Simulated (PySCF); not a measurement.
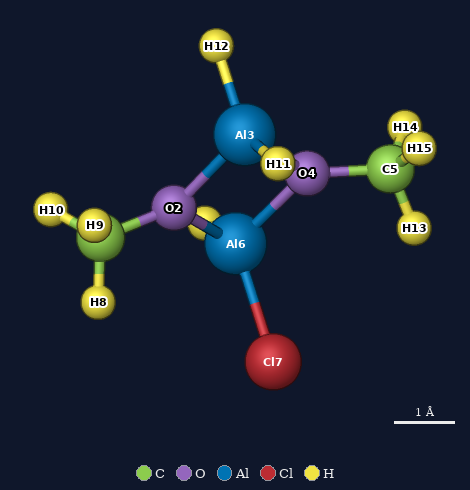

The structure (ball-and-stick view, seen at a tilt; atoms are numbered from 1 in the order of the input). Sticks mark near contacts.

C₂H₉Al₂ClO₂: NMR shielding calculation

System: C₂H₉Al₂ClO₂, SMILES C[O+]1[AlH2-][O+](C)[AlH-]1[Cl].
Method: GIAO PBE0/pcSseg-1 NMR shielding, non-relativistic, IEF-PCM tetrahydrofuran (PySCF 2.14.0).

The geometry comes from this level: PBE0-D3(BJ)/def2-SVP. It belongs to a series of runs on one base structure; here: solvent tetrahydrofuran. Figures and captions count atoms from 1; the log counts them from 0 in places.

**The input**
```
{"job": {"kind": "nmr", "xc": "PBE0", "basis": "pcSseg-1", "solvent": "tetrahydrofuran", "pop": false}, "charge": 0, "multiplicity": 1}
C      2.454774     0.007949    -0.890093
O      1.193315     0.003469    -0.252135
Al     0.120335     1.414078     0.349481
O     -1.086461    -0.007601     0.513829
C     -2.495657     0.016955     0.634830
Al    -0.000145    -1.384570    -0.051724
Cl    -0.643422    -2.053775    -1.960171
H      2.450022    -0.699448    -1.733425
H      2.673330     1.010847    -1.286475
H      3.247707    -0.276141    -0.181127
H     -0.305742     2.392581    -0.828683
H      0.611162     1.954354     1.760075
H     -2.946694    -0.679179    -0.088928
H     -2.799103    -0.268590     1.653746
H     -2.874768     1.027358     0.419451
H      0.378837    -2.469792     1.025077
```

The first line tells a small driver script what to run in PySCF; the rest is the geometry in Å.

Run on 1 CPU thread, shared host.

Run as:
```bash
OMP_NUM_THREADS=1 python <driver script> task.json out
```

**The program's output**
```
coarse grid: 14800 points
cycle   1  E = -1176.4862550773  dE =  4.471e-01  |g| = 8.047e-01  |ddm| = 3.456e+00
cycle   2  E = -1176.3571531087  dE =  1.291e-01  |g| = 1.179e+00  |ddm| = 1.315e+00
cycle   3  E = -1176.6005657024  dE = -2.434e-01  |g| = 9.342e-02  |ddm| = 8.566e-01
cycle   4  E = -1176.6022257410  dE = -1.660e-03  |g| = 3.268e-02  |ddm| = 1.159e-01
cycle   5  E = -1176.6024352627  dE = -2.095e-04  |g| = 3.730e-03  |ddm| = 3.576e-02
cycle   6  E = -1176.6024374987  dE = -2.236e-06  |g| = 8.425e-04  |ddm| = 4.337e-03
final grid: 128712 points
cycle   7  E = -1176.6595975280  dE = -2.015e-05  |g| = 1.197e-02  |ddm| = 1.776e-02
cycle   8  E = -1176.6595745238  dE =  2.300e-05  |g| = 1.660e-02  |ddm| = 1.465e-02
cycle   9  E = -1176.6596223432  dE = -4.782e-05  |g| = 1.448e-03  |ddm| = 9.519e-03
cycle  10  E = -1176.6596227627  dE = -4.196e-07  |g| = 2.139e-04  |ddm| = 1.209e-03
cycle  11  E = -1176.6596227723  dE = -9.533e-09  |g| = 3.121e-05  |ddm| = 1.798e-04
cycle  12  E = -1176.6596227725  dE = -1.769e-10  |g| = 6.582e-06  |ddm| = 3.587e-05
```

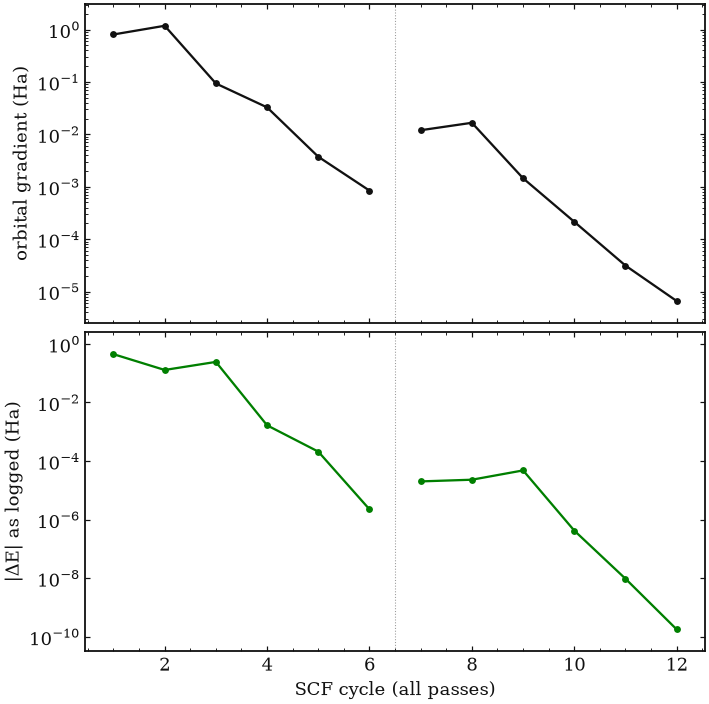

Convergence of the self-consistent field: orbital gradient and size of the energy change against the SCF cycle. The dotted line marks the change from a coarse to the final integration grid. The first 6 cycles use a coarse grid, the final grid takes over at cycle 7, and the field converges after 12 cycles in all.

```
converged SCF energy = -1176.6596227725

GIAO shielding tensors (ppm)
atom      isotropic    diamagn.    paramagn.     s11        s22        s33       span
  0 C      132.881     238.849    -105.968    101.624    110.911    186.109     84.485
  1 O      316.871     405.041     -88.170    289.449    301.474    359.690     70.242
  2 Al     436.339     795.924    -359.585    377.072    409.832    522.113    145.042
  3 O      317.830     404.681     -86.851    285.846    307.011    360.633     74.788
  4 C      132.584     239.133    -106.549    101.365    110.637    185.750     84.385
  5 Al     459.622     796.110    -336.488    426.764    432.937    519.165     92.402
  6 Cl     981.326    1150.951    -169.626    921.336    926.196   1096.445    175.109
  7 H       27.358      27.483      -0.125     22.056     26.443     33.574     11.518
  8 H       27.460      27.414       0.046     23.134     24.969     34.278     11.144
  9 H       27.452      26.840       0.611     22.994     24.666     34.695     11.701
 10 H       27.406      31.233      -3.827     24.591     25.336     32.291      7.700
 11 H       27.441      30.753      -3.312     24.630     24.731     32.962      8.332
 12 H       27.347      27.694      -0.347     21.941     26.697     33.404     11.463
 13 H       27.459      26.848       0.611     22.999     24.667     34.712     11.713
 14 H       27.463      27.591      -0.128     23.138     25.029     34.222     11.084
 15 H       27.482      29.998      -2.515     23.982     24.795     33.669      9.687
```

**Summary**

```json
{"quantity": "outcome", "value": "converged"}
{"quantity": "total energy", "value": "−1176.659623 hartree"}
{"quantity": "HOMO", "value": "−7.97 eV"}
{"quantity": "LUMO", "value": "−0.02 eV"}
{"quantity": "dipole moment", "value": "1.61 D"}
{"quantity": "isotropic shielding, C", "value": "132.6 to 132.9 ppm"}
{"quantity": "isotropic shielding, O", "value": "316.9 to 317.8 ppm"}
{"quantity": "isotropic shielding, Al", "value": "436.3 to 459.6 ppm"}
{"quantity": "isotropic shielding, Cl", "value": "981.3 ppm"}
{"quantity": "isotropic shielding, H", "value": "27.3 to 27.5 ppm"}
{"quantity": "wall time", "value": "45 s"}
{"quantity": "peak memory", "value": "1.1 GiB"}
```

Hardware used: one thread of Arm Neoverse N1. The machine was shared with other jobs.
